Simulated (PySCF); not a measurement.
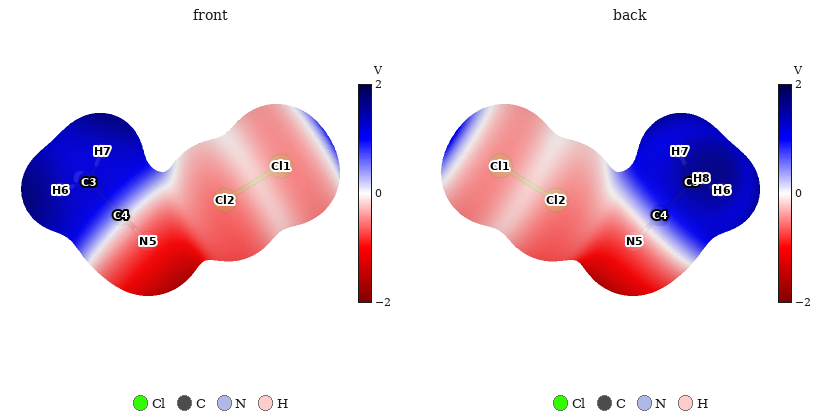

*Cl$_{2}$···C$_{2}$H$_{3}$N. The electrostatic potential painted on the density surface at 0.002 e/bohr³, seen from the front and from behind; red is negative and blue positive.*

Geometry: PBE0-D3(BJ)/def2-SVPD.

These are results of wB97M-D3(BJ)/def2-TZVPD, SCF density, gas phase (PySCF 2.14.0), not measurements.

Input file:

```
{"job": {"kind": "inter", "xc": "wB97M-D3(BJ)", "basis": "def2-TZVPD", "pairs": false}, "charge": 0, "multiplicity": 1, "parts": [{"atoms": "0-1", "charge": 0, "multiplicity": 1}, {"atoms": "2-7", "charge": 0, "multiplicity": 1}]}
Cl     1.137530    -0.305152     0.254212
Cl    -0.696156     0.286266    -0.429508
C     -2.590687     1.612329    -4.004234
C     -2.872843     1.326964    -2.610411
N     -3.076022     1.092996    -1.495829
H     -3.253193     2.406925    -4.371703
H     -1.547204     1.941681    -4.106229
H     -2.740574     0.709850    -4.611283
```

Run with:

```sh
OMP_NUM_THREADS=1 python cluster_run.py task.json out
```

Q: Which sites attract a positive test charge, and which a negative one?

A: A positive charge is drawn to the negative regions and a negative charge to the positive ones. The most negative region (about −1.5 V, or −35 kcal/mol for a unit charge) lies over N5, the most positive (about +1.7 V, or +39 kcal/mol for a unit charge) over H6, H7 and H8. Cl1 shows a σ-hole: about +1.1 V, or +25 kcal/mol for a unit charge at the tip opposite its bond, against about −0.4 V, or −9 kcal/mol for a unit charge on its flanks. N5 is a likely acceptor of a hydrogen bond.

Run time: the PySCF run behind this (8 atoms in its input) needed 44 s on one thread of Arm Neoverse V2, with a peak memory of 0.93 GiB. The host was shared with other jobs, which can slow a run.
